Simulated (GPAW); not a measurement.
**Property calculation, with input and output: CHClNSn**

CHClNSn, multiplicity 2, SMILES N#[C][SnH][Cl], computed with RPBE/real-space grid, UKS, scalar-relativistic datasets (GPAW 26.7.0).

The geometry comes from this level: GFN2-xTB.

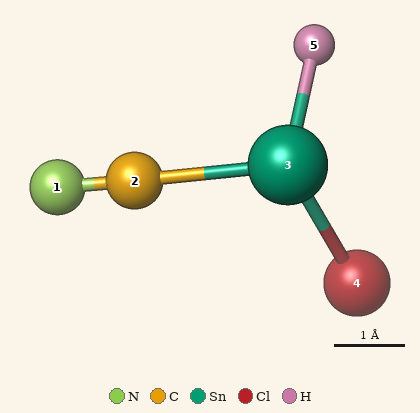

**Figure 1.** The structure (ball-and-stick view, seen on its broad side; atoms are numbered from 1 in the order of the input). Sticks mark near contacts. Bond lengths as drawn: Cl–Sn 2.36 Å, C–N 1.14 Å, C–Sn 2.29 Å and H–Sn 1.99 Å.

## The input (molecule.py)
```python
import numpy as np
from ase import Atoms
from ase.units import Bohr, Debye
from gpaw import GPAW

positions_bohr = np.array(
              [[  2.429507,  -2.769715,   2.961806],
               [  1.614506,  -1.596422,   1.338871],
               [  0.059451,   0.782366,  -1.917902],
               [ -4.191734,  -0.574817,  -2.100582],
               [  0.088269,   4.158588,  -0.282193]])
mol = Atoms(['N', 'C', 'Sn', 'Cl', 'H'], positions=positions_bohr * Bohr)
mol.center(vacuum=4.5)
mol.set_initial_magnetic_moments([0.25, 0.25, 0.25, 0.25, 0.0])

calc = GPAW(mode='fd',
            occupations={'name': 'fermi-dirac', 'width': 0.02, 'fixmagmom': True},
            symmetry='off',
            h=0.2,
            xc='RPBE',
            maxiter=100,
            txt='-')
mol.calc = calc

energy = mol.get_potential_energy()
print(f'Energy: {energy:.5f} eV')
forces = mol.get_forces()
print('Forces (eV/Ang)')
for symbol, f in zip(mol.symbols, forces):
    print(f'{symbol:2} {f[0]:9.4f} {f[1]:9.4f} {f[2]:9.4f}')
dipole = mol.get_dipole_moment() / Debye
print(f'Dipole: {np.linalg.norm(dipole):.3f} D')
```

Run as:
```bash
python3 molecule.py
```

## Output
```
__  _  _
 | _ |_)|_||  |
 |__||  | ||/\| - 26.7.0

units:  Angstrom and eV
cores:  1
OpenMP: False

Versions:
  Python: 3.12.14
  ASE:    3.29.0
  Numpy:  2.5.5
  Scipy:  1.18.1
  Libxc:  7.0.0

        _gpaw.cpython-312-x86_64-linux-gnu.so

Input parameters:
  mode=FD(),
  h=0.2,
  maxiter=100,
  occupations=Occupations(name='fermi-dirac', width=0.02, fixmagmom=True),
  symmetry=Symmetry(point_group=False, time_reversal=False),
  xc=XC(name='RPBE')

Diagonalizing LCAO Hamiltonian
Converting LCAO to fd mode
         .------------------------------.
        /|                              |
       / |                              |
      /  |                              |
     /   |                              |
    /    |                              |
   /     |                              |
  /      |                              |
 *       |                              |
 |       |                              |
 |       |             H                |
 |       |             CN               |
 |       |            Sn                |
 |       |      Cl                      |
 |       .------------------------------.
 |      /                              /
 |     /                              /
 |    /                              /
 |   /                              /
 |  /                              /
 | /                              /
 |/                              /
 *------------------------------*

Atoms  # Å, Bohr magnetons
|   | symbol |        x |        y |        z |    initial magnetic moments |
|---|--------|----------|----------|----------|-----------------------------|
| 0 |      N | 8.003810 | 4.500000 | 7.178900 | ( 0.0000,  0.0000,  0.2500) |
| 1 |      C | 7.572530 | 5.120880 | 6.320080 | ( 0.0000,  0.0000,  0.2500) |
| 2 |     Sn | 6.749630 | 6.379680 | 4.596670 | ( 0.0000,  0.0000,  0.2500) |
| 3 |     Cl | 4.500000 | 5.661490 | 4.500000 | ( 0.0000,  0.0000,  0.2500) |
| 4 |      H | 6.764880 | 8.166300 | 5.462250 | ( 0.0000,  0.0000,  0.0000) |

Unit cell  # Å
| periodic |         x |         y |         z |   lengths |    angles |
|----------|-----------|-----------|-----------|-----------|-----------|
|       no | 12.503810 |  0.000000 |  0.000000 | 12.503810 | 90.000000 |
|       no |  0.000000 | 12.666300 |  0.000000 | 12.666300 | 90.000000 |
|       no |  0.000000 |  0.000000 | 11.678900 | 11.678900 | 90.000000 |

Number of symmetries: 1
Symmetry operations  # r_c * U_cc + t_c -> r_c
|   | kind |            matrix            |
|---|------|------------------------------|
| 0 |  E   |  1, 0, 0,  0, 1, 0,  0, 0, 1 |

BZ-sampling:
  Number of BZ points: 1
  Number of IBZ points: 1

  Monkhorst-Pack size: [1, 1, 1]
  Monkhorst-Pack shift: [0, 0, 0]

K-points  # in reciprocal-cell coordinates
|   |                                coordinates |     weight |
|---|--------------------------------------------|------------|
| 0 | (  0.00000000,   0.00000000,   0.00000000) | 1.00000000 |

Uniform wave function grid shape: (np.int64(63), np.int64(63), np.int64(59))
Spin-components: 2 (collinear spins)
Bands:           22
Projectors:      24
Spin-degeneracy: 1
Datatype:        float64

  Storage: CPU
  Wave functions: 82_428_192 bytes (82_428_192 per core)

Parallelization:
  kpt:    1
  domain: 1
  band:   1

Density:
  Valence electrons: 31.0
  Components: 2
  Grid points: [64 64 60]
  Charge: 0.0  # |e|

Potential:
  Grid points: [64 64 60]

species:
  N:
    name:    Nitrogen
    Z:       7.0
    valence: 5
    core:    2
    charge:  0.0  # [|e|]
    file:    N.RPBE.gz
    compensation charges:
      type: gauss
      rc: 0.18  # [Å]
      lmax: 2
    cutoffs:
      filter: 1.11  # [Å]
      core: 0.96  # [Å]
    projectors
    | kind |    occ | energy [eV] | rcut [Å] |
    |------|--------|-------------|----------|
    |   2s |  2.000 |     -18.658 |    0.603 |
    |   2p |  3.000 |      -7.050 |    0.529 |
    |    s |        |       8.553 |    0.603 |
    |    p |        |      20.161 |    0.529 |
    |    d |        |       0.000 |    0.577 |

    Using partial waves for N as LCAO basis

  C:
    name:    Carbon
    Z:       6.0
    valence: 4
    core:    2
    charge:  0.0  # [|e|]
    file:    C.RPBE.gz
    compensation charges:
      type: gauss
      rc: 0.20  # [Å]
      lmax: 2
    cutoffs:
      filter: 1.14  # [Å]
      core: 1.14  # [Å]
    projectors
    | kind |    occ | energy [eV] | rcut [Å] |
    |------|--------|-------------|----------|
    |   2s |  2.000 |     -13.815 |    0.635 |
    |   2p |  2.000 |      -5.254 |    0.635 |
    |    s |        |      13.396 |    0.635 |
    |    p |        |      21.957 |    0.635 |
    |    d |        |       0.000 |    0.635 |

    Using partial waves for C as LCAO basis

  Sn:
    name:    Tin
    Z:       50.0
    valence: 14
    core:    36
    charge:  0.0  # [|e|]
    file:    Sn.RPBE.gz
    compensation charges:
      type: gauss
      rc: 0.38  # [Å]
      lmax: 2
    cutoffs:
      filter: 2.23  # [Å]
      core: 2.35  # [Å]
    projectors
    | kind |    occ | energy [eV] | rcut [Å] |
    |------|--------|-------------|----------|
    |   5s |  2.000 |     -10.465 |    1.201 |
    |   5p |  2.000 |      -3.644 |    1.270 |
    |   4d | 10.000 |     -25.852 |    1.185 |
    |    s |        |      16.747 |    1.201 |
    |    p |        |      23.567 |    1.270 |
    |    d |        |       1.359 |    1.185 |

    Using partial waves for Sn as LCAO basis

  Cl:
    name:    Chlorine
    Z:       17.0
    valence: 7
    core:    10
    charge:  0.0  # [|e|]
    file:    Cl.RPBE.gz
    compensation charges:
      type: gauss
      rc: 0.25  # [Å]
      lmax: 2
    cutoffs:
      filter: 1.40  # [Å]
      core: 1.49  # [Å]
    projectors
    | kind |    occ | energy [eV] | rcut [Å] |
    |------|--------|-------------|----------|
    |   3s |  2.000 |     -20.687 |    0.794 |
    |   3p |  5.000 |      -8.572 |    0.794 |
    |    s |        |       6.524 |    0.794 |
    |    p |        |      18.639 |    0.794 |
    |    d |        |       0.000 |    0.794 |

    Using partial waves for Cl as LCAO basis

  H:
    name:    Hydrogen
    Z:       1.0
    valence: 1
    core:    0
    charge:  0.0  # [|e|]
    file:    H.RPBE.gz
    compensation charges:
      type: gauss
      rc: 0.15  # [Å]
      lmax: 2
    cutoffs:
      filter: 0.85  # [Å]
      core: 0.53  # [Å]
    projectors
    | kind |    occ | energy [eV] | rcut [Å] |
    |------|--------|-------------|----------|
    |   1s |  1.000 |      -6.572 |    0.476 |
    |    s |        |      20.639 |    0.476 |
    |    p |        |       0.000 |    0.476 |

    Using partial waves for H as LCAO basis

Reference energy: -183104.204191  # eV

eigensolver:
  PPCG
  Converge bands: occupied
  niter=2

density mixing:
  MSR1-Mixer
  Pratt-step length: 0.05
  Maximum mixing coefficient: 0.75
  Old densities: 10
  SVD Regularization: 0.005
  Good broyden scale: 1.0
  Trust region scale: 1.0
  Backstep threshold: 4.0
  History deletion threshold: 6.0
  Fourier metric: weight=20.0, sigma=0.015

occupation numbers:
  Fixed magnetic moment: 1.000
  Fermi-Dirac:
    width: 0.0200  # eV

FastPoissonSolver using
    Stencil: 6*3+1=19 point O(h^6) finite-difference Laplacian
    FFT axes: []
    FST axes: [np.int64(2), np.int64(0), np.int64(1)]

xc functional:
  name: RPBE with 2 nearest neighbor stencil
interpolation: tri-quintic # 5. degree polynomial

Initialization done in: 1.524 s

convergence criteria:
- Maximum [total energy] change in last 3 cyles: 0.0005 eV / valence electron
- Maximum integral of absolute [dens]ity change: 0.0001 electrons / valence electron
- Maximum integral of absolute [eigenst]ate change: 4e-08 eV^2 / valence electron
maximum number of iterations: 100

SCF iterations
|iter     |     time |      energy | eigst |  dens |  magmom |
|---------|----------|-------------|-------|-------|---------|
|iter:   1| 00:00:02 |  -26.932148 | +0.88 |       |  +0.9947|
|iter:   2| 00:00:05 |  -26.323292 | -0.27 | -0.81 |  +0.9950|
|iter:   3| 00:00:07 |  -23.954729 | +0.04 | -0.85 |  +0.9980|
|iter:   4| 00:00:09 |  -23.951964 | -0.42 | -1.32 |  +0.9990|
|iter:   5| 00:00:10 |  -23.922755 | -1.28 | -1.55 |  +0.9993|
|iter:   6| 00:00:12 |  -23.930301 | -1.95 | -1.76 |  +0.9999|
|iter:   7| 00:00:14 |  -23.931417c| -2.61 | -2.29 |  +1.0000|
|iter:   8| 00:00:16 |  -23.931977c| -3.43 | -2.61 |  +1.0000|
|iter:   9| 00:00:18 |  -23.932139c| -3.86 | -2.97 |  +1.0000|
|iter:  10| 00:00:20 |  -23.932164c| -4.55 | -3.46 |  +1.0000|
|iter:  11| 00:00:23 |  -23.932173c| -5.06 | -3.71 |  +1.0000|
|iter:  12| 00:00:25 |  -23.932174c| -5.45 | -4.09c|  +1.0000|
|iter:  13| 00:00:27 |  -23.932174c| -6.40 | -4.60c|  +1.0000|
|iter:  14| 00:00:29 |  -23.932174c| -7.01 | -5.05c|  +1.0000|
|iter:  15| 00:00:31 |  -23.932174c| -7.62c| -5.43c|  +1.0000|

Converged in 15 steps
SCF loop duration: 29.586 s (1.972 s/step)
Energy contributions relative to reference atoms: (reference = -183104.204191)

Energy contributions:
  Kinetic:          25.741449
  Coulomb:         -29.925063
  Zero:              0.803510
  External:          0.000000
  Xc:              -20.552071
  Entropy:          -0.000000
  Spinorbit:         0.000000
  ----------------------------
  Free energy:     -23.932174
  Extrapolated:    -23.932174

dipole moment: (0.032876, 0.585040, -0.795624)  # |e|*Ang

Total magnetic moment: (0.000000, 0.000000, 1.000000)

Local magnetic moments
|        x |        y |        z |
|----------|----------|----------|
| 0.000000 | 0.000000 | 0.013656 |  # N    0
| 0.000000 | 0.000000 | 0.023131 |  # C    1
| 0.000000 | 0.000000 | 0.214517 |  # Sn   2
| 0.000000 | 0.000000 | 0.058748 |  # Cl   3
| 0.000000 | 0.000000 | 0.078485 |  # H    4

Fermi levels: -4.642, -6.654
Eigenvalues  # (at kpt = [0.000, 0.000, 0.000])
| band index |      eig [eV] | occ [0-1] |      eig [eV] | occ [0-1] |
|------------|---------------|-----------|---------------|-----------|
|          0 |       -27.540 |     1.000 |       -27.465 |     1.000 |
|        ... |               |           |               |           |
|          8 |       -10.625 |     1.000 |       -10.436 |     1.000 |
|          9 |        -9.466 |     1.000 |        -9.114 |     1.000 |
|         10 |        -8.740 |     1.000 |        -8.593 |     1.000 |
|         11 |        -8.585 |     1.000 |        -8.517 |     1.000 |
|         12 |        -8.437 |     1.000 |        -8.372 |     1.000 |
|         13 |        -8.370 |     1.000 |        -8.263 |     1.000 |
|         14 |        -8.006 |     1.000 |        -7.842 |     1.000 |
|         15 |        -6.848 |     1.000 |        -5.843 |     0.000 |
|         16 |        -2.562 |     0.000 |        -2.307 |     0.000 |
|         17 |        -2.133 |     0.000 |        -1.694 |     0.000 |
|         18 |        -1.716 |     0.000 |        -1.373 |     0.000 |
|         19 |        -0.398 |     0.000 |        -0.231 |     0.000 |
|         20 |        -0.075 |     0.000 |         0.029 |     0.000 |
|         21 |         0.206 |     0.000 |         0.448 |     0.000 |

Gap: 3.281 eV
Transition (v -> c):
  (s=1, k=0, n=15, [0.00, 0.00, 0.00]) -> (s=0, k=0, n=16, [0.00, 0.00, 0.00])
No difference between direct/indirect transitions
vacuum-level: 0.000  # V
Energy: -23.93217 eV

Forces  # eV/Ang
|        x |        y |        z |
|----------|----------|----------|
|  1.19731 | -1.58389 |  2.51384 |  # N    0
| -1.52939 |  2.16047 | -3.18685 |  # C    1
|  0.39874 |  0.82875 |  1.54130 |  # Sn   2
| -0.05959 | -0.05177 | -0.04528 |  # Cl   3
| -0.01063 | -1.23486 | -0.73276 |  # H    4

Force computation time: 0.113  # s
Forces (eV/Ang)
N     1.1973   -1.5839    2.5138
C    -1.5294    2.1605   -3.1869
Sn    0.3987    0.8287    1.5413
Cl   -0.0596   -0.0518   -0.0453
H    -0.0106   -1.2349   -0.7328
Dipole: 4.746 D
```

## Results in brief

```json
{"quantity": "outcome", "value": "converged"}
{"quantity": "energy relative to the program's reference atoms", "value": "−23.9322 eV"}
{"quantity": "largest force", "value": "4.143 eV/Å"}
{"quantity": "dipole moment", "value": "4.75 D"}
{"quantity": "hardware", "value": "1 thread of AMD EPYC (Zen 5), 32 GiB of memory available, shared host"}
{"quantity": "wall time", "value": "32 s"}
{"quantity": "peak memory", "value": "0.97 GiB"}
```
